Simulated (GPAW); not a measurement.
# Work function of O/Ag(100) at several levels

How far do functional and basis move the work function of O/Ag(100)?

Main program and level: GPAW 26.7.0; GPAW, PAW setups; slab in vacuum, relaxation, in the first sound run; inputs show where later runs differ.

### Step 1. The starting structure

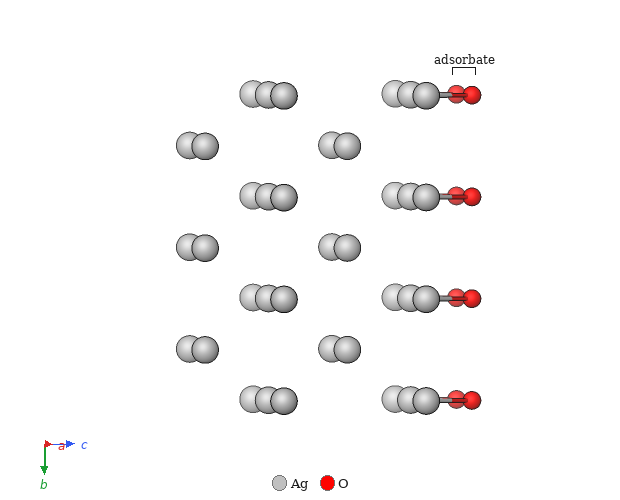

Start, viewed from the side, with the c axis across the page; silver light grey, oxygen red. 2×3×1 cells are drawn. Some periodic images of atoms are drawn too.

The cell holds 5 atoms: 4 Ag and 1 O. Its edges and angles: a = 2.892 Å, b = 2.892 Å, c = 25.672 Å, α = 90.0°, β = 90.0°, γ = 90.0°. Vacuum lies along c.

### Step 2. Relaxation

Forces are removed first; all later runs use this geometry. The lowest 2 atoms are held at bulk positions and keep their forces.

Contents of run.py:

```python
import json
import numpy as np
from ase import Atoms
from ase.constraints import FixAtoms
from ase.optimize import BFGS
from gpaw import GPAW, PW

slab = Atoms(
    ['Ag', 'Ag', 'Ag', 'Ag', 'O'],
    positions=[
        [1.44603, 1.44603, 9.00000],
        [0.00000, 0.00000, 11.04500],
        [1.44603, 1.44603, 13.09000],
        [0.00000, 0.00000, 15.13500],
        [1.44603, 0.00000, 16.67158]],
    cell=[[2.89207, 0.0, 0.0], [0.0, 2.89207, 0.0], [0.0, 0.0, 25.67158]],
    pbc=[True, True, False])

slab.calc = GPAW(mode=PW(500), xc='PBE', kpts={'size': (11, 11, 1), 'gamma': True},
                 occupations={'name': 'fermi-dirac', 'width': 0.1}, nbands='160%',
                 convergence={'density': 1e-05}, maxiter=200,
                 poissonsolver={'dipolelayer': 'xy'},
                 symmetry={'tolerance': 1e-3, 'extra_ids': [1, 1, 0, 0, 0]}, txt='slab.txt')
result = {}
slab.set_constraint(FixAtoms([0, 1]))
path = []
opt = BFGS(slab, maxstep=0.2)
opt.attach(lambda: path.append((slab.get_potential_energy(), slab.positions.tolist(), slab.get_forces().tolist())))
result['relaxed'] = bool(opt.run(fmax=0.03, steps=40))
result['path'] = path
energy = slab.get_potential_energy()
fermi = slab.calc.get_fermi_level()
v = slab.calc.get_electrostatic_potential().mean((0, 1)) - fermi
n = slab.calc.get_pseudo_density().mean((0, 1))
L = slab.cell[2, 2]
z = np.arange(len(v)) * L / len(v)
low, high = slab.positions[:, 2].min(), slab.positions[:, 2].max()
below, above = np.interp([low - 6.8, high + 6.8], z, v)
slopes = [np.interp(x, z, np.gradient(v, z)) for x in (low - 6.8, high + 6.8)]
eps = np.array([[slab.calc.get_eigenvalues(k, s) for k in range(len(slab.calc.get_ibz_k_points()))]
                for s in range(slab.calc.get_number_of_spins())]) - fermi
top, bottom = eps[eps < 0].max(), eps[eps > 0].min()
dipole = slab.get_dipole_moment()[2]
print(f'energy {energy:.4f} eV, Fermi level {fermi:.4f} eV, dipole {dipole:.5f} e A')
print(f'potential 6.8 A off the faces, from the Fermi level: lower {below:.4f} eV, upper {above:.4f} eV')
print(f'slope of the potential there: lower {slopes[0]:.5f}, upper {slopes[1]:.5f} eV/A')
print(f'nearest levels on the mesh: {top:.4f} and {bottom:.4f} eV')
print('magnetic moment', round(slab.get_magnetic_moment(), 3))
result.update(energy=energy, fermi=fermi, dipole=dipole, below=below, above=above, slopes=slopes, edges=[top, bottom],
              z=z.tolist(), v=v.tolist(), n=n.tolist(), positions=slab.positions.tolist(),
              forces=slab.get_forces(apply_constraint=False).tolist(), moments=slab.get_magnetic_moments().tolist())
json.dump(result, open('result.json', 'w'))
```

Run with:

```console
OMP_NUM_THREADS=1 OPENBLAS_NUM_THREADS=1 python run.py
```

What it wrote:

```text
Step          Energy          fmax
BFGS:    0      -14.319710        1.437335
BFGS:    1      -14.366010        1.191027
BFGS:    2      -14.424724        0.892999
BFGS:    3      -14.447948        0.248571
BFGS:    4      -14.450788        0.207102
BFGS:    5      -14.451710        0.182860
BFGS:    6      -14.453160        0.118168
BFGS:    7      -14.454242        0.078790
BFGS:    8      -14.454481        0.037437
BFGS:    9      -14.454507        0.016039
energy -14.4149 eV, Fermi level -1.4051 eV, dipole -0.18124 e A
potential 6.8 A off the faces, from the Fermi level: lower 4.3516 eV, upper 8.2802 eV
slope of the potential there: lower -0.00055, upper 0.00009 eV/A
nearest levels on the mesh: -0.0189 and 0.0141 eV
magnetic moment 0.0
```

It took 42 min on 1 thread of Arm Neoverse V1, shared host; peak memory 0.43 GiB.

The steps of the relaxation:

```csv
step,energy less that of the first step (eV),largest force (eV/Å)
1,0.0000,1.4373
2,-0.0484,1.1910
3,-0.1152,0.8930
4,-0.1361,0.2486
5,-0.1396,0.2071
6,-0.1407,0.1829
7,-0.1424,0.1182
8,-0.1436,0.0788
9,-0.1437,0.0374
10,-0.1437,0.0160
```

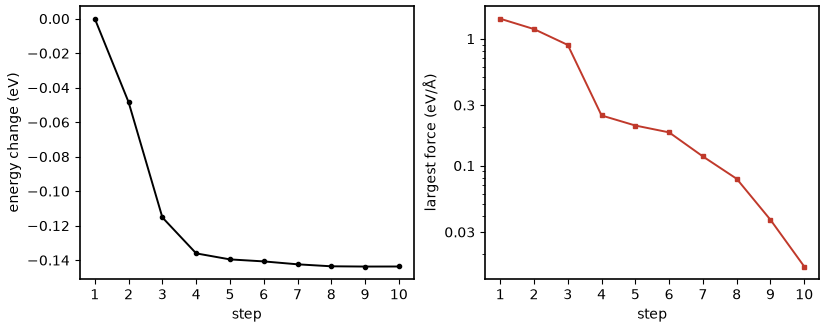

Energy and largest force along the relaxation.

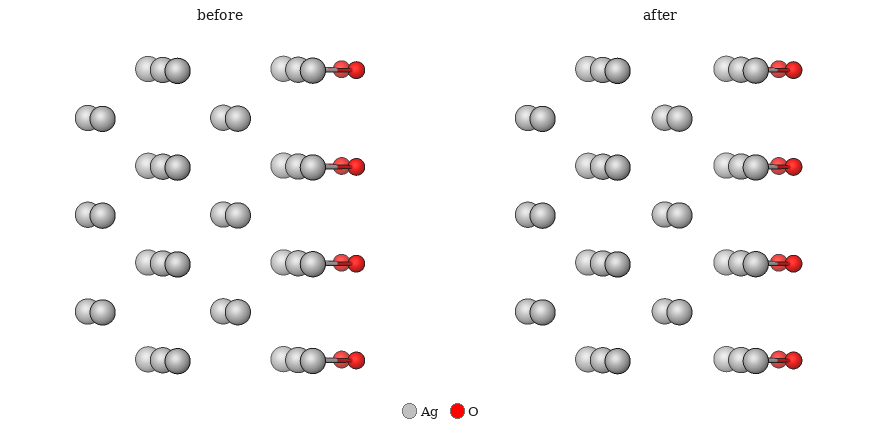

Before and after, at one scale.

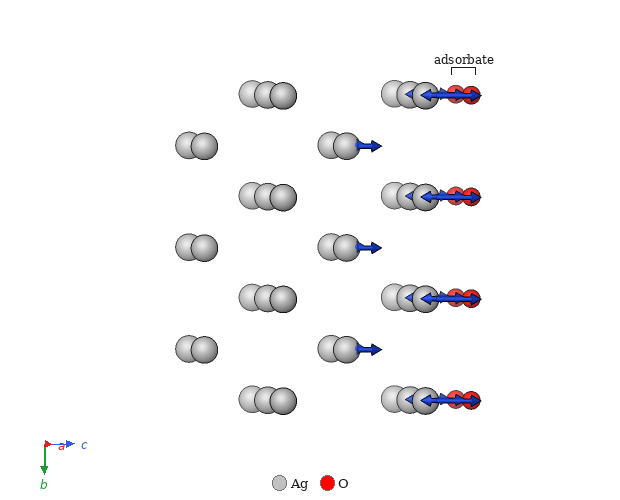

Displacements in the relaxation, exaggerated; the longest in the cell stands for 0.09 Å. 2×3×1 cells are drawn. Some periodic images of atoms are drawn too.

The atoms that moved most (Å):

```csv
atom,dx,dy,dz,length
Ag4,0.000,0.000,0.088,0.088
O5,0.000,0.000,-0.085,0.085
Ag3,0.000,0.000,0.048,0.048
```

Final coordinates:

```xyz
5
Lattice="2.8921 0.0000 0.0000 0.0000 2.8921 0.0000 0.0000 0.0000 25.6716" Properties=species:S:1:pos:R:3
Ag    1.4460    1.4460    9.0000
Ag    0.0000    0.0000   11.0450
Ag    1.4460    1.4460   13.1380
Ag    0.0000    0.0000   15.2233
O     1.4460    0.0000   16.5862
```

Numbers from this step:

- dipole along the normal: -0.1812 e·Å
- levels nearest the Fermi level on the mesh: -0.01891, 0.01408 eV from the Fermi level
- upper work function: 8.280 eV
- lower work function: 4.352 eV

The electrostatic potential energy of an electron (without an applied field's), less the Fermi level, planar mean oscillates, so the rows of the table below give means over windows of 2.09 Å about each position, cut where the curve ends. Its maxima inside the range that stand out by 2 % of the span (Å: eV): 10.0: -0.744, 12.1: -0.395, 14.2: -0.442, 16.1: -1.36, 23.0: 8.28. Its minima: 9.0: -17.2, 11.0: -17.5, 13.1: -17.4, 15.2: -17.4, 16.5: -6.53.

Electrostatic potential energy of an electron (without an applied field's), less the Fermi level, planar mean against z; means over each step:

| z (Å) | electrostatic potential energy of an electron (without an applied field's), less the Fermi level, planar mean (eV) |
| --- | --- |
| 1.04 | 4.53 |
| 3.13 | 4.35 |
| 5.22 | 4.34 |
| 7.31 | 2.89 |
| 9.40 | -7.95 |
| 11.49 | -7.94 |
| 13.58 | -7.91 |
| 15.67 | -8.56 |
| 17.77 | 6.50 |
| 19.85 | 8.28 |
| 21.95 | 8.28 |
| 24.03 | 8.28 |

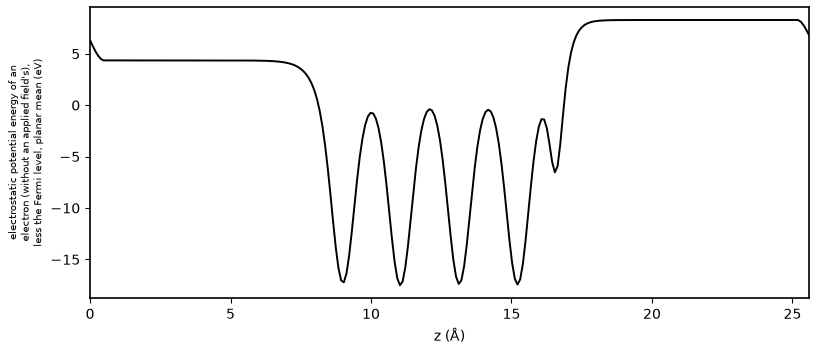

Electrostatic potential energy of an electron (without an applied field's), less the Fermi level, planar mean, plotted against z.

The pseudo valence density, planar mean oscillates, so the rows of the table below give means over windows of 2.09 Å about each position, cut where the curve ends. Its maxima inside the range that stand out by 2 % of the span (Å: e/Å³): 8.9: 2.19, 11.0: 2.24, 13.1: 2.23, 15.2: 2.23, 16.5: 0.836. Its minima: 10.1: 0.270, 12.2: 0.256, 14.3: 0.262, 16.0: 0.500.

The pseudo valence density, planar mean by z; means over each step:

```
z (Å)  pseudo valence density, planar mean (e/Å³)
 3.13                                           0
 5.22                                      2.5e-4
 7.31                                      0.0697
 9.40                                       0.979
11.49                                       0.972
13.58                                       0.975
15.67                                        1.10
17.77                                       0.135
19.85                                      5.7e-5
```

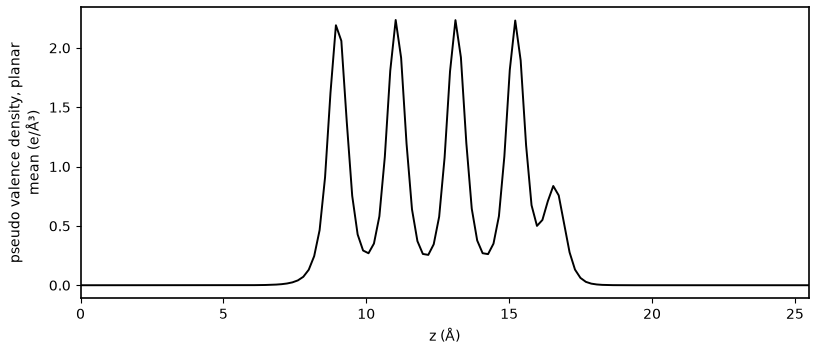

Pseudo valence density, planar mean against z.

The relaxation lowered the energy of the cell by 0.144 eV (energies extrapolated to zero smearing; the optimiser's log prints free energies). The largest force left on a free atom is 0.016 eV/Å.

### Step 3. Plane waves, PBE

With the geometry fixed, the planar mean of the potential gives the vacuum level on each side.

This step: GPAW, PAW setups; slab in vacuum (GPAW 26.7.0).

run.py, as its differences from that of step 2:

```diff
@@ -3,4 +3,2 @@
 from ase import Atoms
-from ase.constraints import FixAtoms
-from ase.optimize import BFGS
 from gpaw import GPAW, PW
@@ -12,5 +10,5 @@
         [0.00000, 0.00000, 11.04500],
-        [1.44603, 1.44603, 13.09000],
-        [0.00000, 0.00000, 15.13500],
-        [1.44603, 0.00000, 16.67158]],
+        [1.44603, 1.44603, 13.13798],
+        [0.00000, 0.00000, 15.22326],
+        [1.44603, 0.00000, 16.58624]],
     cell=[[2.89207, 0.0, 0.0], [0.0, 2.89207, 0.0], [0.0, 0.0, 25.67158]],
@@ -22,10 +20,4 @@
                  poissonsolver={'dipolelayer': 'xy'},
-                 symmetry={'tolerance': 1e-3, 'extra_ids': [1, 1, 0, 0, 0]}, txt='slab.txt')
+                 symmetry={'tolerance': 1e-3}, txt='slab.txt')
 result = {}
-slab.set_constraint(FixAtoms([0, 1]))
-path = []
-opt = BFGS(slab, maxstep=0.2)
-opt.attach(lambda: path.append((slab.get_potential_energy(), slab.positions.tolist(), slab.get_forces().tolist())))
-result['relaxed'] = bool(opt.run(fmax=0.03, steps=40))
-result['path'] = path
 energy = slab.get_potential_energy()
```

What it wrote:

```text
energy -14.4149 eV, Fermi level -1.4050 eV, dipole -0.18202 e A
potential 6.8 A off the faces, from the Fermi level: lower 4.3518 eV, upper 8.2790 eV
slope of the potential there: lower -0.00047, upper -0.00002 eV/A
nearest levels on the mesh: -0.0190 and 0.0140 eV
magnetic moment 0.0
```

Elapsed: 8.1 min, on 1 thread; peak memory 0.42 GiB.

This step gave:

| Property | Result |
| --- | --- |
| dipole along the normal | -0.1820 e·Å |
| levels nearest the Fermi level on the mesh | -0.01899, 0.01400 eV from the Fermi level |
| upper work function | 8.279 eV |

The electrostatic potential energy of an electron (without an applied field's), less the Fermi level, planar mean oscillates, so the rows of the table below give means over windows of 2.09 Å about each position, cut where the curve ends. Its maxima inside the range that stand out by 2 % of the span (Å: eV): 10.0: -0.744, 12.1: -0.395, 14.2: -0.442, 16.1: -1.36, 22.2: 8.28. Its minima: 9.0: -17.2, 11.0: -17.5, 13.1: -17.4, 15.2: -17.4, 16.5: -6.53.

Electrostatic potential energy of an electron (without an applied field's), less the Fermi level, planar mean against z; means over each step:

(Unchanged from step 2.)

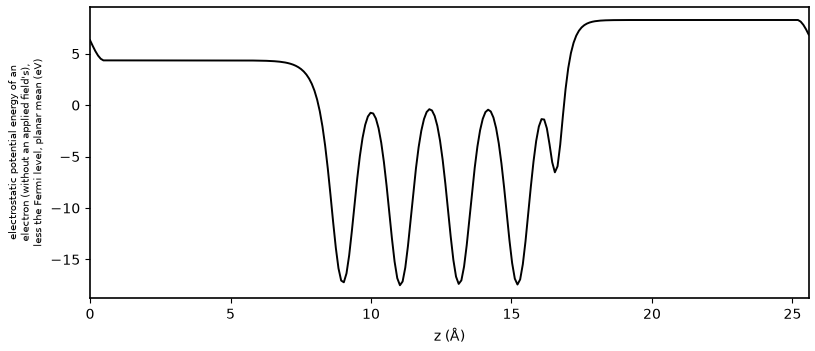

Electrostatic potential energy of an electron (without an applied field's), less the Fermi level, planar mean, plotted against z.

The pseudo valence density, planar mean oscillates, so the rows of the table below give means over windows of 2.09 Å about each position, cut where the curve ends. Its maxima inside the range that stand out by 2 % of the span (Å: e/Å³): 8.9: 2.19, 11.0: 2.24, 13.1: 2.23, 15.2: 2.23, 16.5: 0.836. Its minima: 10.1: 0.270, 12.2: 0.256, 14.3: 0.262, 16.0: 0.500.

Table of pseudo valence density, planar mean by z; means over each step:

(Unchanged from step 2.)

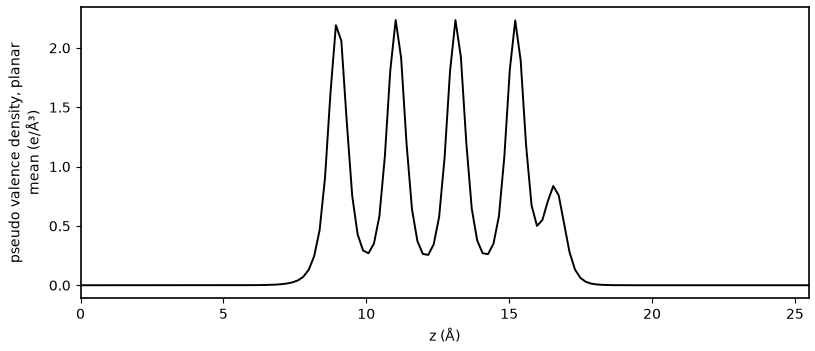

Pseudo valence density, planar mean, plotted against z.

Force by atom:

```csv
atom,x (eV/Å),y (eV/Å),z (eV/Å),size
Ag1,0.000,0.000,-0.103,0.103
Ag2,0.000,0.000,0.008,0.008
Ag3,0.000,0.000,0.003,0.003
Ag4,0.000,0.000,0.014,0.014
O5,0.000,0.000,0.018,0.018
```

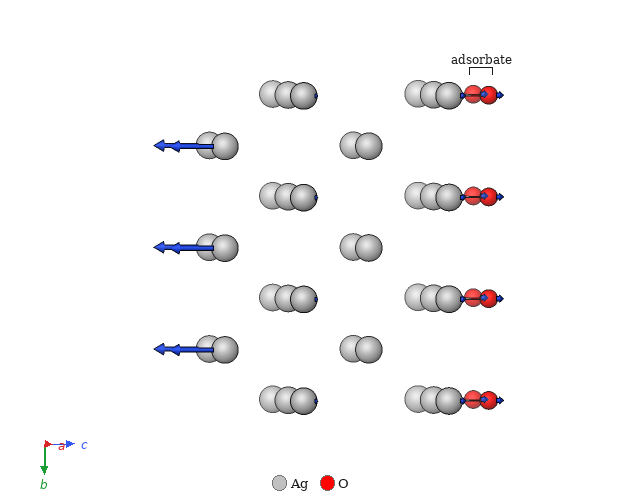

Force as arrows, the longest 0.103 eV/Å. 2×3×1 cells are drawn. Some periodic images of atoms are drawn too.

The potential is flat to 4.7e-4 eV/Å where it is read, so the vacuum is wide enough.

### Step 4. Self-consistent run: xc = "LDA"

The same geometry under LDA, to see how far the functional moves the levels against the vacuum.

run.py, as its differences from that of step 3:

```diff
@@ -16,3 +16,3 @@
 
-slab.calc = GPAW(mode=PW(500), xc='PBE', kpts={'size': (11, 11, 1), 'gamma': True},
+slab.calc = GPAW(mode=PW(500), xc='LDA', kpts={'size': (11, 11, 1), 'gamma': True},
                  occupations={'name': 'fermi-dirac', 'width': 0.1}, nbands='160%',
```

What it wrote:

```text
energy -18.9444 eV, Fermi level -1.7821 eV, dipole -0.17726 e A
potential 6.8 A off the faces, from the Fermi level: lower 4.7680 eV, upper 8.5922 eV
slope of the potential there: lower -0.00041, upper -0.00005 eV/A
nearest levels on the mesh: -0.0070 and 0.0166 eV
magnetic moment 0.0
```

Elapsed: 7.6 min, on 1 thread; peak memory 0.42 GiB.

Numbers from this step:

```
dipole along the normal                    : -0.1773 e·Å
levels nearest the Fermi level on the mesh : -0.006983, 0.01662 eV from the Fermi level
upper work function                        : 8.592 eV
lower work function                        : 4.768 eV
```

The electrostatic potential energy of an electron (without an applied field's), less the Fermi level, planar mean oscillates, so the rows of the table below give means over windows of 2.09 Å about each position, cut where the curve ends. Its maxima inside the range that stand out by 2 % of the span (Å: eV): 10.0: -0.242, 12.1: 0.0970, 14.2: 0.0289, 16.1: -0.993, 21.9: 8.59. Its minima: 9.0: -16.9, 11.0: -17.2, 13.1: -17.0, 15.2: -17.1, 16.5: -6.24.

Electrostatic potential energy of an electron (without an applied field's), less the Fermi level, planar mean against z; means over each step:

```
z (Å)  electrostatic potential energy of an electron (without an applied field's), less the Fermi level, planar mean (eV)
 1.04                                                                                                                4.94
 3.13                                                                                                                4.77
 5.22                                                                                                                4.76
 7.31                                                                                                                3.33
 9.40                                                                                                               -7.53
11.49                                                                                                               -7.51
13.58                                                                                                               -7.49
15.67                                                                                                               -8.22
17.77                                                                                                                6.81
19.85                                                                                                                8.59
21.95                                                                                                                8.59
24.03                                                                                                                8.59
```

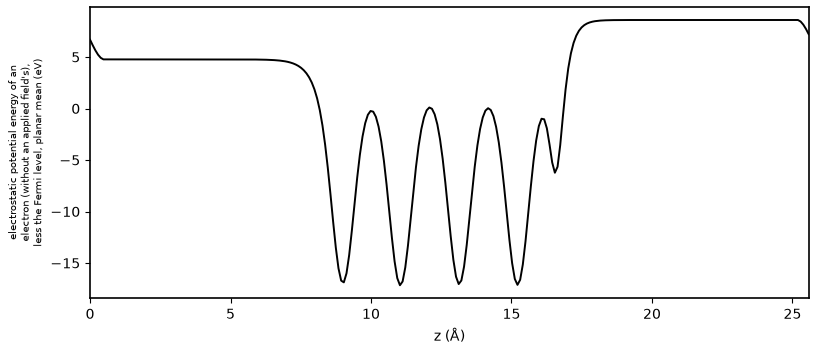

Electrostatic potential energy of an electron (without an applied field's), less the Fermi level, planar mean, plotted against z.

The pseudo valence density, planar mean oscillates, so the rows of the table below give means over windows of 2.09 Å about each position, cut where the curve ends. Its maxima inside the range that stand out by 2 % of the span (Å: e/Å³): 8.9: 2.19, 11.0: 2.23, 13.1: 2.23, 15.2: 2.23, 16.5: 0.835. Its minima: 10.1: 0.272, 12.2: 0.258, 14.3: 0.265, 16.0: 0.504.

Table of pseudo valence density, planar mean by z; means over each step:

```csv
z (Å),"pseudo valence density, planar mean (e/Å³)"
3.13,0
5.22,2.3e-4
7.31,0.0700
9.40,0.980
11.49,0.972
13.58,0.975
15.67,1.10
17.77,0.135
19.85,5.3e-5
```

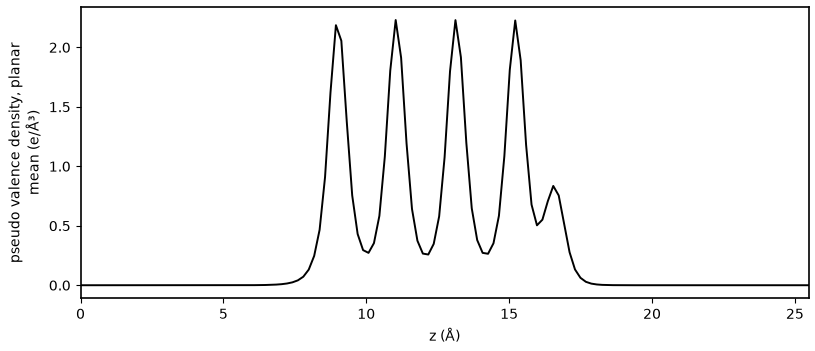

Pseudo valence density, planar mean against z.

Force by atom:

```
atom  x (eV/Å)  y (eV/Å)  z (eV/Å)   size
 Ag1     0.000     0.000     0.517  0.517
 Ag2     0.000     0.000    -0.024  0.024
 Ag3     0.000     0.000     0.007  0.007
 Ag4     0.000     0.000     0.403  0.403
  O5     0.000     0.000    -0.962  0.962
```

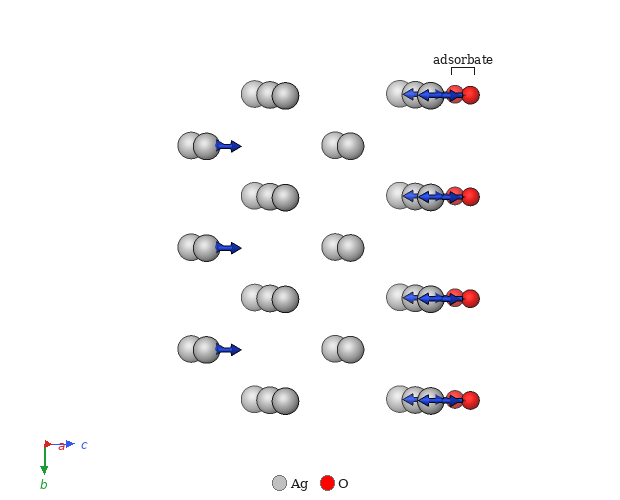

Force as arrows, the longest 0.962 eV/Å. 2×3×1 cells are drawn. Some periodic images of atoms are drawn too.

The upper face's work function is 8.592 eV, against 8.279 eV in the first plane-wave PBE run at this geometry.

(Part 1 of 2 ends here.)

[Logs are printed without paths, hosts, clocks, repeated set-up lines and the standing remarks that a program may print on its own settings, such as how far it seeks lower states.]

[Hosts, paths, dates, database ids (printed as entryN), source tags and the programs' standing remarks are cut or masked in the printed files.]
